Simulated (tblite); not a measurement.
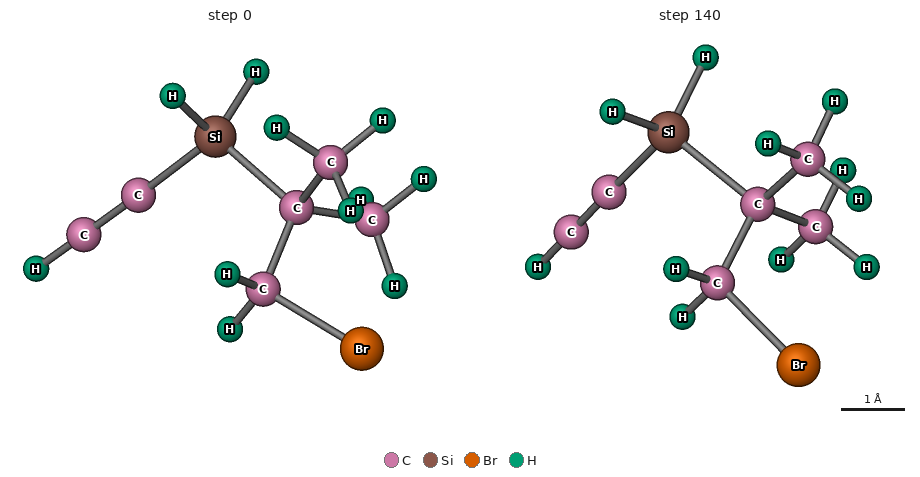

The structure of C6H11BrSi before (left) and after (right) a relaxation, at one scale.

A ball-and-stick model, seen from a free direction.

Computed with tblite, GFN2-xTB geometry optimisation, gas phase. 

**Summarise the run.**

The energy falls by 1.105 eV in 140 geometry steps. The largest move after the best rigid fit is that of an H atom, 1.16 Å. Largest moves by element: H 1.16 Å, C 0.56 Å, Br 0.51 Å, Si 0.27 Å. Some distances before and after: Br–H 2.330 → 2.827 Å, Br–C 2.950 → 3.291 Å, Br–C 3.011 → 3.288 Å, C–Si 1.856 → 1.930 Å. Among the angles between lasting bonds that change: C–C–Br 104.8° → 113.8°, Si–C–C 114.6° → 107.4°, C–C–C 103.9° → 110.3°. Among other motions, groups turn about C–C by about 50°, C–C by about 30°, C–Si by about 25°. The run took 1 s on 1 thread of Arm Neoverse V2, on a shared host.
